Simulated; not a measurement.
Run report: GdAu₂Si₂, geometry relaxation (part 1 of 2)

The run: geometry relaxation of GdAu₂Si₂ (5 atoms in the cell). Method and program: DFT PBE, scalar-relativistic, plane waves, PAW, spin-polarised.

The structure was built on a prototype by a generator; it need not be a known phase. Figures and captions count atoms from 1; the log counts them from 0 in places.

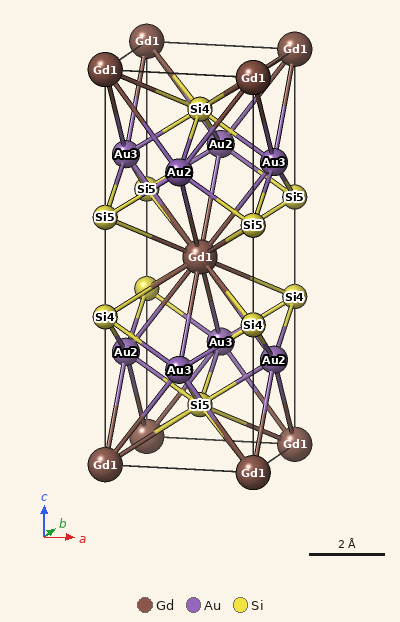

Fig. 1: The structure as given in the input (ball-and-stick view of the cell 2 times as large as that of the calculation, set on its symmetry axes, seen slightly off an axis; atoms are numbered from 1 in the order of the input). An atom can appear more than once, as a periodic image.

**The input**
```yaml
crystal:
  lattice:
    - [-2.06628185, 2.06628185, 5.41120345]
    - [2.06628185, -2.06628185, 5.41120345]
    - [2.06628185, 2.06628185, -5.41120345]
  atoms:
    - { symbol: Gd, position: [0.0, 0.0, 0.0], spin: 7.66 }
    - { symbol: Au, position: [0.75, 0.25, 0.5] }
    - { symbol: Au, position: [0.25, 0.75, 0.5] }
    - { symbol: Si, position: [0.374, 0.374, 0.0] }
    - { symbol: Si, position: [0.626, 0.626, 0.0] }
basis:
  ecutwfc: 420
kpoints:
  mp_grid: { grid: [6, 6, 6] }
hamiltonian:
  xc: pbe
scf:
  occupations: { method: gaussian, width: 0.1 }
output:
  forces: true
  stress: true
  eigenvalues: true
  populations: true
  hubbard: { sites: [{ species: Gd, l: f }] }
magnetization:
  spin_polarized: true
relax:
  adjacent_minimum: "off"
  f_tol: 0.05
  max_steps: 80
  cell: { stress_tol: 0.5 }
```

Run on 8 threads of Intel Xeon @ 2.50GHz (Skylake/Cascade Lake), 32 GiB of memory available, shared host.

Launch command:
```bash
dft run input.yaml --threads 8 --pin off --max-ram 14336MiB --backend cpu --events-out ev --progress --plain --runs-dir out
```

**Output**
```
basis.fft_grid_basis auto: the FFT boxes are laid along the combinations [[1, 0, 1], [0, 1, 1], [0, 0, 1]] of the cell's own vectors, 4.133, 4.133 and 6.150 Å long. The dense box has 30×30×45 points. Along the cell's own vectors, as sized, it would have 45×45×45, 2.25 times as many. Of the 16 symmetry operations that the crystal satisfies within crystal.symmetry.tolerance (time reversal apart; of a slab, those that keep its plane) the dense box along the cell's own vectors carries 16, and the one as laid loses 12 of those. basis.fft_grid_basis: typed keeps the cell's own vectors: state it where this run's energies or levels are differenced outside the engine with another run's, or held beside a run that keeps those vectors.
Gd: projections on atomic orbitals take those of the free atom [Kr 4d10] 4f7 5s2 5p6 5d1 6s2, of charge +0.00 (hamiltonian.pseudopotentials.projection_atoms); the dataset's partial waves leave at most 2.5e-4 of an orbital's norm unspanned inside its sphere
Engine: dft, x86_64-unknown-linux-gnu
Pseudopotentials: kind: paw
Pseudopotential: Gd, paw, valence charge 18, recommended cutoff 420 eV (normal), Gd.paw
Pseudopotential: Au, paw, valence charge 19, recommended cutoff 420 eV (normal), Au.paw
Pseudopotential: Si, paw, valence charge 4, recommended cutoff 420 eV (normal), Si.paw
Functional definition: PBE
  parameter kappa = 0.804
  parameter beta = 0.06672455060314922
  exchange = pbe_x(kappa = kappa, mu = beta*pi^2/3)
  correlation = pbe_c(beta = beta)
Crystal: 5 atoms, lattice volume = 92.413 Å³
Basis set: ecut = 420 eV, 1799 PW (Γ), FFT grids on a1+a3, a2+a3, a3, exchange–correlation on 60×60×90 points (8 copies of the dense FFT grid, shifted against one another)
Bands: 43, of which v1, the nominal top of the filled ones, is band 32 counted from 1 (31 counted from 0)
Symmetry: 16 space group operations
Space group: I4/mmm (ITA 139), of the structure as read, at distance tolerance 4.5e-5 Å
Magnetic group: BNS 139.531 (UNI 1191), of the structure as read, at distance tolerance 4.5e-5 Å
k-points: 30 of 216
Non-local potential: Gd, projectors of the file, l = 0: 3, l = 1: 2, l = 2: 2, l = 3: 3
Non-local potential: Au, projectors of the file, l = 0: 3, l = 1: 2, l = 2: 2, l = 3: 1
Non-local potential: Si, projectors of the file, l = 0: 2, l = 1: 2, l = 2: 2
PAW form: soft (Blöchl's): semilocal exchange-correlation on the pseudo side does not see the compensation charge
PAW one-centre angular grid: Gd, 590 points (default); XC on 64 Gauss nodes
PAW one-centre angular grid: Au, 590 points (default); XC on 64 Gauss nodes
PAW one-centre angular grid: Si, 110 points (default); XC on 64 Gauss nodes
Initial density: superposition of atomic densities (chi_scale 0.1, normalization cell, long waves kept (reshape's long-wave potential 0.01 eV rms))
Starting moments: Σ|m| = 7.66 μB on 1 of 5 sites
Initial wavefunctions: pseudopotential atomic-orbital guess
Functional: x = pbe(κ = 0.804, μ = 0.2195149727645171), c = pbe(β = 0.06672455060314922)
SCF iter   1: F=—  HF=-36931.931963 eV  |F-HF|=—  |Δ(HF+E_count)|=         —  Δρ=1.67e-1 (↑1.67e-1 ↓1.61e-1)  dr2=2.92e2  dr2_m=1.47e-1  M=7.669 μB ∫|m|=7.871 μB  β_m=0.30  ethr=3.10e-3  ⟨swp⟩=6.0  Hψ=9453  notcnv=0
Mixer restart at iter 1: flushing history
preconditioner: auto → Kerker (q_TF=auto, 2.566 Å⁻¹)  [metal: Δε(μ)=0.006 eV  Ē_g=5.504 eV  σ=0.100 eV  W_gap=0.03  n_scr=32 (ndim 8)  ℏωp=24.4 eV  f_vac=0.000  D(μ)=8.85/eV (n_scr^D=110)]
spin=Collinear: Kerker preconditioning applied to the charge; magnetization (m = ρ↑ − ρ↓) channel mixes plain (no charge-response kernel on spin).
SCF iter   2: F=—  HF=-36908.309613 eV  |F-HF|=—  |Δ(HF+E_count)|=    2.36e1  Δρ=3.85e-2 (↑3.36e-2 ↓3.85e-2)  dr2=2.03e1  dr2_m=2.77e-2  M=6.795 μB ∫|m|=7.023 μB  β_m=0.33  ethr=3.10e-3  ⟨swp⟩=4.0  Hψ=7258  notcnv=0  defer=124
SCF iter   3: F=—  HF=-36905.837452 eV  |F-HF|=—  |Δ(HF+E_count)|=    2.47e0  Δρ=2.29e-2 (↑2.04e-2 ↓2.29e-2)  dr2=7.60e0  dr2_m=1.95e-2  M=6.723 μB ∫|m|=6.925 μB  β_m=0.44  ethr=3.10e-3  ⟨swp⟩=3.2  Hψ=4809  notcnv=0  defer=116
SCF iter   4: F=—  HF=-36904.509531 eV  |F-HF|=—  |Δ(HF+E_count)|=    1.33e0  Δρ=1.10e-2 (↑8.52e-3 ↓1.10e-2)  dr2=9.68e-1  dr2_m=1.31e-2  M=6.696 μB ∫|m|=6.875 μB  β_m=0.55  ethr=3.10e-3  ⟨swp⟩=3.8  Hψ=5047  notcnv=0  defer=117
SCF iter   5: F=—  HF=-36904.500318 eV  |F-HF|=—  |Δ(HF+E_count)|=   9.21e-3  Δρ=1.20e-2 (↑4.09e-3 ↓1.20e-2)  dr2=1.91e-1  dr2_m=3.09e-2  M=6.818 μB ∫|m|=6.926 μB  β_m=0.77  ethr=1.51e-3  ⟨swp⟩=3.5  Hψ=4495  notcnv=0  defer=114
SCF iter   6: F=—  HF=-36904.743880 eV  |F-HF|=—  |Δ(HF+E_count)|=   2.44e-1  Δρ=3.88e-3 (↑3.88e-3 ↓3.50e-3)  dr2=1.20e-1  dr2_m=3.32e-3  M=7.003 μB ∫|m|=7.096 μB  β_m=0.87  ethr=2.99e-4  ⟨swp⟩=3.5  Hψ=5032  notcnv=0  defer=114
SCF iter   7: F=—  HF=-36904.733749 eV  |F-HF|=—  |Δ(HF+E_count)|=   1.01e-2  Δρ=1.41e-3 (↑1.41e-3 ↓1.13e-3)  dr2=1.79e-2  dr2_m=6.26e-5  M=7.026 μB ∫|m|=7.137 μB  β_m=0.93  ethr=1.87e-4  ⟨swp⟩=2.2  Hψ=3799  notcnv=0  defer=110
SCF iter   8: F=—  HF=-36904.730598 eV  |F-HF|=—  |Δ(HF+E_count)|=   3.15e-3  Δρ=3.21e-4 (↑3.21e-4 ↓3.10e-4)  dr2=9.53e-4  dr2_m=3.07e-6  M=7.021 μB ∫|m|=7.134 μB  β_m=0.97  ethr=2.80e-5  ⟨swp⟩=2.0  Hψ=2965  notcnv=0  defer=111
SCF iter   9: F=—  HF=-36904.730475 eV  |F-HF|=—  |Δ(HF+E_count)|=   1.23e-4  Δρ=6.52e-5 (↑5.35e-5 ↓6.52e-5)  dr2=3.67e-5  dr2_m=3.88e-7  M=7.020 μB ∫|m|=7.133 μB  β_m=0.98  ethr=1.49e-6  ⟨swp⟩=2.2  Hψ=3596  notcnv=0  defer=111
SCF iter  10: F=—  HF=-36904.730462 eV  |F-HF|=—  |Δ(HF+E_count)|=   1.29e-5  Δρ=3.01e-5 (↑2.58e-5 ↓3.01e-5)  dr2=2.53e-6  dr2_m=1.61e-8  M=7.020 μB ∫|m|=7.134 μB  β_m=0.96  ethr=5.74e-8  ⟨swp⟩=2.0  Hψ=3891  notcnv=0  defer=111
SCF iter  11: F=—  HF=-36904.730461 eV  |F-HF|=—  |Δ(HF+E_count)|=   3.26e-7  Δρ=6.75e-6 (↑5.40e-6 ↓6.75e-6)  dr2=1.21e-7  dr2_m=7.59e-9  M=7.020 μB ∫|m|=7.134 μB  β_m=0.97  ethr=3.96e-9  ⟨swp⟩=2.0  Hψ=4014  notcnv=0  defer=111
SCF iter  12: F=—  HF=-36904.730461 eV  |F-HF|=—  |Δ(HF+E_count)|=   4.79e-9  Δρ=1.92e-6 (↑1.84e-6 ↓1.92e-6)  dr2=1.30e-8  dr2_m=2.13e-10  M=7.020 μB ∫|m|=7.134 μB  β_m=0.98  ethr=1.89e-10  ⟨swp⟩=2.1  Hψ=3617  notcnv=0  defer=111
iter 13 did not close the SCF: its close was put off until two iterations running show no level that it waits for move by more than its bar (scf_convergence_deferred on its scf_iter line)
SCF iter  13: F=-36904.730461 eV  HF=-36904.730461 eV  |F-HF|=2.28e-9  |Δ(HF+E_count)|=   4.95e-9  Δρ=8.10e-7 (↑7.48e-7 ↓8.10e-7)  dr2=2.67e-9  dr2_m=3.12e-11  M=7.020 μB ∫|m|=7.134 μB  β_m=0.95  ethr=2.03e-11  ⟨swp⟩=9.8  Hψ=10501  notcnv=0
iter 14 did not close the SCF: its close was put off until two iterations running show no level that it waits for move by more than its bar (scf_convergence_deferred on its scf_iter line)
SCF iter  14: F=-36904.730461 eV  HF=-36904.730461 eV  |F-HF|=3.06e-10  |Δ(HF+E_count)|=  4.29e-10  Δρ=4.39e-7 (↑1.69e-7 ↓4.39e-7)  dr2=4.04e-10  dr2_m=2.85e-11  M=7.020 μB ∫|m|=7.134 μB  β_m=0.98  ethr=4.16e-12  ⟨swp⟩=1.1  Hψ=6545  notcnv=0
SCF iter  15: F=-36904.730461 eV  HF=-36904.730461 eV  |F-HF|=2.18e-11  |Δ(HF+E_count)|=  3.64e-11  Δρ=8.06e-8 (↑8.06e-8 ↓6.86e-8)  dr2=3.38e-11  dr2_m=1.35e-13  M=7.020 μB ∫|m|=7.134 μB  ethr=1.00e-12  ⟨swp⟩=1.0  Hψ=5426  notcnv=0
SCF 1 converged in 15 iterations: F = -36904.730461 eV  dr2 = 3.38e-11
  greatest PAW one-centre occupation: 1.000 electrons in one spin orbital (limit 2), on the Au atom at site 2 (counted from 0), in its partial waves of l = 0
relax step   1: F+E_penalty+E_count = -36904.73046129 eV  Δ(F+E_penalty+E_count) = +0.000e0 eV  max|allowed force component| = 2.584e0 eV/Å  Δτ_max = 0.0000 Å  P = +6.980 GPa  Ω = 92.413 Å³  (15 SCF iters, dr2 threshold 1.00e-7 eV, accepted)
Crystal: 5 atoms, lattice volume = 93.800 Å³
Basis set: ecut = 420 eV, 1817 PW (Γ), FFT grids on a1+a3, a2+a3, a3, exchange–correlation on 60×60×90 points (8 copies of the dense FFT grid, shifted against one another)
Initial density: handed on by an earlier stage of this run
Starting moments: Σ|m| = 7.66 μB on 1 of 5 sites; this step starts from the density that it was given
Initial wavefunctions: those handed on with the density
iter 1 solved again at ethr=1.69e-4 eV; its pass at ethr=3.10e-3 eV (dr2=1.08e-1 eV) is discarded
SCF iter   1: F=—  HF=-36905.467461 eV  |F-HF|=—  |Δ(HF+E_count)|=         —  Δρ=9.25e-3 (↑8.76e-3 ↓9.25e-3)  dr2=1.11e-1  dr2_m=4.92e-2  M=6.965 μB ∫|m|=7.095 μB  β_m=0.30  ethr=1.69e-4  ⟨swp⟩=2.0  Hψ=15883  notcnv=0
preconditioner: auto → Kerker (q_TF=auto, 2.560 Å⁻¹)  [metal: Δε(μ)=0.035 eV  Ē_g=9.579 eV  σ=0.100 eV  W_gap=0.19  n_scr=32 (ndim 8)  ℏωp=26.0 eV  f_vac=0.000  D(μ)=1.45/eV (n_scr^D=10)]
spin=Collinear: Kerker preconditioning applied to the charge; magnetization (m = ρ↑ − ρ↓) channel mixes plain (no charge-response kernel on spin).
SCF iter   2: F=—  HF=-36905.463811 eV  |F-HF|=—  |Δ(HF+E_count)|=   3.65e-3  Δρ=6.78e-3 (↑6.30e-3 ↓6.78e-3)  dr2=6.15e-2  dr2_m=2.55e-2  M=6.965 μB ∫|m|=7.093 μB  β_m=0.65  ethr=1.69e-4  ⟨swp⟩=1.3  Hψ=2762  notcnv=0
SCF iter   3: F=—  HF=-36905.460854 eV  |F-HF|=—  |Δ(HF+E_count)|=   2.96e-3  Δρ=8.00e-4 (↑8.00e-4 ↓7.87e-4)  dr2=2.13e-3  dr2_m=1.56e-4  M=6.961 μB ∫|m|=7.088 μB  β_m=0.75  ethr=9.61e-5  ⟨swp⟩=2.2  Hψ=4668  notcnv=0
SCF iter   4: F=—  HF=-36905.460382 eV  |F-HF|=—  |Δ(HF+E_count)|=   4.73e-4  Δρ=5.71e-4 (↑4.01e-4 ↓5.71e-4)  dr2=9.38e-4  dr2_m=9.70e-6  M=6.957 μB ∫|m|=7.084 μB  β_m=0.67  ethr=3.33e-6  ⟨swp⟩=2.2  Hψ=4868  notcnv=0
SCF iter   5: F=—  HF=-36905.460352 eV  |F-HF|=—  |Δ(HF+E_count)|=   2.98e-5  Δρ=2.85e-4 (↑1.83e-4 ↓2.85e-4)  dr2=2.16e-4  dr2_m=1.89e-5  M=6.956 μB ∫|m|=7.083 μB  β_m=0.83  ethr=1.47e-6  ⟨swp⟩=2.0  Hψ=4442  notcnv=0
SCF iter   6: F=—  HF=-36905.460424 eV  |F-HF|=—  |Δ(HF+E_count)|=   7.24e-5  Δρ=1.96e-4 (↑1.79e-4 ↓1.96e-4)  dr2=1.47e-4  dr2_m=2.43e-6  M=6.954 μB ∫|m|=7.080 μB  β_m=0.79  ethr=3.38e-7  ⟨swp⟩=2.1  Hψ=4513  notcnv=0
SCF iter   7: F=—  HF=-36905.460391 eV  |F-HF|=—  |Δ(HF+E_count)|=   3.32e-5  Δρ=4.87e-5 (↑4.87e-5 ↓3.23e-5)  dr2=3.89e-6  dr2_m=4.71e-7  M=6.953 μB ∫|m|=7.079 μB  β_m=0.89  ethr=2.30e-7  ⟨swp⟩=2.1  Hψ=4391  notcnv=0
SCF iter   8: F=—  HF=-36905.460393 eV  |F-HF|=—  |Δ(HF+E_count)|=   1.89e-6  Δρ=1.98e-5 (↑1.24e-5 ↓1.98e-5)  dr2=6.98e-7  dr2_m=5.79e-8  M=6.954 μB ∫|m|=7.079 μB  β_m=0.95  ethr=6.08e-9  ⟨swp⟩=2.5  Hψ=4625  notcnv=0
SCF iter   9: F=—  HF=-36905.460394 eV  |F-HF|=—  |Δ(HF+E_count)|=   5.37e-7  Δρ=8.57e-6 (↑5.16e-6 ↓8.57e-6)  dr2=2.61e-7  dr2_m=1.47e-8  M=6.954 μB ∫|m|=7.080 μB  β_m=0.97  ethr=1.09e-9  ⟨swp⟩=2.0  Hψ=4317  notcnv=0
SCF iter  10: F=-36905.460394 eV  HF=-36905.460394 eV  |F-HF|=4.16e-8  |Δ(HF+E_count)|=   7.06e-8  Δρ=4.55e-6 (↑1.97e-6 ↓4.55e-6)  dr2=4.65e-8  dr2_m=2.72e-9  M=6.954 μB ∫|m|=7.080 μB  ethr=4.08e-10  ⟨swp⟩=6.8  Hψ=13437  notcnv=0
SCF 2 converged in 10 iterations: F = -36905.460394 eV  dr2 = 4.65e-8
relax step   2: F+E_penalty+E_count = -36905.46039377 eV  Δ(F+E_penalty+E_count) = -7.299e-1 eV  max|allowed force component| = 2.512e-1 eV/Å  Δτ_max = 0.1346 Å  P = +0.919 GPa  Ω = 93.800 Å³  energy of the carried Pulay correction = -4.112e-4 eV  (10 SCF iters, dr2 threshold 5.00e-7 eV, accepted)
Crystal: 5 atoms, lattice volume = 94.214 Å³
Basis set: ecut = 420 eV, 1841 PW (Γ), FFT grids on a1+a3, a2+a3, a3, exchange–correlation on 60×60×90 points (8 copies of the dense FFT grid, shifted against one another)
iter 1 solved again at ethr=8.37e-6 eV; its pass at ethr=3.10e-3 eV (dr2=5.36e-3 eV) is discarded
SCF iter   1: F=—  HF=-36905.469923 eV  |F-HF|=—  |Δ(HF+E_count)|=         —  Δρ=1.88e-3 (↑1.79e-3 ↓1.88e-3)  dr2=5.91e-3  dr2_m=2.20e-3  M=6.957 μB ∫|m|=7.075 μB  β_m=0.65  ethr=8.37e-6  ⟨swp⟩=3.0  Hψ=14969  notcnv=0
preconditioner: auto → Kerker (q_TF=auto, 2.558 Å⁻¹)  [metal: Δε(μ)=0.032 eV  Ē_g=9.512 eV  σ=0.100 eV  W_gap=0.18  n_scr=32 (ndim 8)  ℏωp=25.9 eV  f_vac=0.000  D(μ)=1.56/eV (n_scr^D=10)]
spin=Collinear: Kerker preconditioning applied to the charge; magnetization (m = ρ↑ − ρ↓) channel mixes plain (no charge-response kernel on spin).
SCF iter   2: F=—  HF=-36905.469753 eV  |F-HF|=—  |Δ(HF+E_count)|=   1.70e-4  Δρ=8.37e-4 (↑7.40e-4 ↓8.37e-4)  dr2=1.24e-3  dr2_m=3.81e-4  M=6.960 μB ∫|m|=7.075 μB  β_m=0.65  ethr=8.37e-6  ⟨swp⟩=2.5  Hψ=3997  notcnv=0
SCF iter   3: F=—  HF=-36905.469659 eV  |F-HF|=—  |Δ(HF+E_count)|=   9.42e-5  Δρ=1.61e-4 (↑1.43e-4 ↓1.61e-4)  dr2=1.68e-4  dr2_m=6.76e-6  M=6.961 μB ∫|m|=7.075 μB  β_m=0.69  ethr=1.94e-6  ⟨swp⟩=2.0  Hψ=4279  notcnv=0
SCF iter   4: F=—  HF=-36905.469620 eV  |F-HF|=—  |Δ(HF+E_count)|=   3.85e-5  Δρ=1.17e-4 (↑8.25e-5 ↓1.17e-4)  dr2=4.53e-5  dr2_m=1.83e-6  M=6.961 μB ∫|m|=7.075 μB  β_m=0.73  ethr=2.63e-7  ⟨swp⟩=2.0  Hψ=4340  notcnv=0
SCF iter   5: F=—  HF=-36905.469628 eV  |F-HF|=—  |Δ(HF+E_count)|=   7.83e-6  Δρ=4.76e-5 (↑4.50e-5 ↓4.76e-5)  dr2=8.27e-6  dr2_m=1.03e-6  M=6.960 μB ∫|m|=7.074 μB  β_m=0.81  ethr=7.08e-8  ⟨swp⟩=2.4  Hψ=4220  notcnv=0
SCF iter   6: F=—  HF=-36905.469627 eV  |F-HF|=—  |Δ(HF+E_count)|=   8.08e-7  Δρ=2.97e-5 (↑1.52e-5 ↓2.97e-5)  dr2=1.71e-6  dr2_m=1.64e-7  M=6.960 μB ∫|m|=7.074 μB  β_m=0.91  ethr=1.29e-8  ⟨swp⟩=2.0  Hψ=4236  notcnv=0
SCF iter   7: F=—  HF=-36905.469627 eV  |F-HF|=—  |Δ(HF+E_count)|=   1.08e-7  Δρ=4.88e-6 (↑3.44e-6 ↓4.88e-6)  dr2=6.16e-8  dr2_m=1.76e-9  M=6.960 μB ∫|m|=7.073 μB  β_m=0.95  ethr=2.67e-9  ⟨swp⟩=2.8  Hψ=4356  notcnv=0
SCF iter   8: F=-36905.469627 eV  HF=-36905.469627 eV  |F-HF|=2.97e-8  |Δ(HF+E_count)|=   4.40e-8  Δρ=7.16e-6 (↑1.58e-6 ↓7.16e-6)  dr2=5.11e-8  dr2_m=1.16e-8  M=6.960 μB ∫|m|=7.073 μB  ethr=9.62e-11  ⟨swp⟩=4.9  Hψ=13278  notcnv=0
SCF 3 converged in 8 iterations: F = -36905.469627 eV  dr2 = 5.11e-8
relax step   3: F+E_penalty+E_count = -36905.46962709 eV  Δ(F+E_penalty+E_count) = -9.233e-3 eV  max|allowed force component| = 1.345e-1 eV/Å  Δτ_max = 0.0085 Å  P = +0.448 GPa  Ω = 94.214 Å³  energy of the carried Pulay correction = -5.328e-4 eV  (8 SCF iters, dr2 threshold 5.00e-7 eV, accepted)
Crystal: 5 atoms, lattice volume = 94.888 Å³
Basis set: ecut = 420 eV, 1857 PW (Γ), FFT grids on a1+a3, a2+a3, a3, exchange–correlation on 60×60×90 points (8 copies of the dense FFT grid, shifted against one another)
iter 1 solved again at ethr=1.15e-5 eV; its pass at ethr=3.10e-3 eV (dr2=7.37e-3 eV) is discarded
SCF iter   1: F=—  HF=-36905.472325 eV  |F-HF|=—  |Δ(HF+E_count)|=         —  Δρ=1.07e-3 (↑1.03e-3 ↓1.07e-3)  dr2=8.23e-3  dr2_m=4.58e-4  M=6.951 μB ∫|m|=7.071 μB  β_m=0.65  ethr=1.15e-5  ⟨swp⟩=2.1  Hψ=12032  notcnv=0
preconditioner: auto → Kerker (q_TF=auto, 2.555 Å⁻¹)  [metal: Δε(μ)=0.098 eV  Ē_g=9.485 eV  σ=0.100 eV  W_gap=0.43  n_scr=32 (ndim 8)  ℏωp=25.9 eV  f_vac=0.000  D(μ)=1.68/eV (n_scr^D=10)]
spin=Collinear: Kerker preconditioning applied to the charge; magnetization (m = ρ↑ − ρ↓) channel mixes plain (no charge-response kernel on spin).
SCF iter   2: F=—  HF=-36905.471003 eV  |F-HF|=—  |Δ(HF+E_count)|=   1.32e-3  Δρ=5.07e-4 (↑4.20e-4 ↓5.07e-4)  dr2=1.52e-3  dr2_m=8.41e-5  M=6.953 μB ∫|m|=7.072 μB  β_m=0.60  ethr=1.15e-5  ⟨swp⟩=2.3  Hψ=3906  notcnv=0
SCF iter   3: F=—  HF=-36905.470715 eV  |F-HF|=—  |Δ(HF+E_count)|=   2.88e-4  Δρ=1.80e-4 (↑1.80e-4 ↓1.61e-4)  dr2=3.11e-4  dr2_m=8.05e-6  M=6.955 μB ∫|m|=7.073 μB  β_m=0.68  ethr=2.38e-6  ⟨swp⟩=2.1  Hψ=3969  notcnv=0
SCF iter   4: F=—  HF=-36905.470645 eV  |F-HF|=—  |Δ(HF+E_count)|=   7.01e-5  Δρ=9.07e-5 (↑8.85e-5 ↓9.07e-5)  dr2=3.55e-5  dr2_m=2.74e-7  M=6.956 μB ∫|m|=7.073 μB  β_m=0.61  ethr=4.86e-7  ⟨swp⟩=2.1  Hψ=4073  notcnv=0
SCF iter   5: F=—  HF=-36905.470644 eV  |F-HF|=—  |Δ(HF+E_count)|=   5.85e-7  Δρ=4.68e-5 (↑3.36e-5 ↓4.68e-5)  dr2=6.67e-6  dr2_m=3.34e-7  M=6.956 μB ∫|m|=7.073 μB  β_m=0.80  ethr=5.55e-8  ⟨swp⟩=2.6  Hψ=4552  notcnv=0
SCF iter   6: F=—  HF=-36905.470650 eV  |F-HF|=—  |Δ(HF+E_count)|=   5.46e-6  Δρ=2.98e-5 (↑1.18e-5 ↓2.98e-5)  dr2=1.02e-6  dr2_m=2.82e-7  M=6.955 μB ∫|m|=7.072 μB  β_m=0.90  ethr=1.04e-8  ⟨swp⟩=2.1  Hψ=4218  notcnv=0
SCF iter   7: F=—  HF=-36905.470650 eV  |F-HF|=—  |Δ(HF+E_count)|=   9.42e-8  Δρ=3.80e-6 (↑3.07e-6 ↓3.80e-6)  dr2=6.83e-8  dr2_m=8.65e-10  M=6.955 μB ∫|m|=7.072 μB  β_m=0.95  ethr=1.60e-9  ⟨swp⟩=2.6  Hψ=4359  notcnv=0
SCF iter   8: F=-36905.470650 eV  HF=-36905.470650 eV  |F-HF|=1.66e-8  |Δ(HF+E_count)|=   1.90e-8  Δρ=5.84e-6 (↑1.31e-6 ↓5.84e-6)  dr2=3.23e-8  dr2_m=8.08e-9  M=6.955 μB ∫|m|=7.072 μB  ethr=1.07e-10  ⟨swp⟩=5.0  Hψ=12764  notcnv=0
SCF 4 converged in 8 iterations: F = -36905.470650 eV  dr2 = 3.23e-8
```

Run time: the PBE cell relaxation behind this (5 atoms in its input) took 21 s of wall time on 8 threads of Intel Xeon Platinum 8259CL (Skylake/Cascade Lake). The machine was shared with other jobs. The program was a development build.
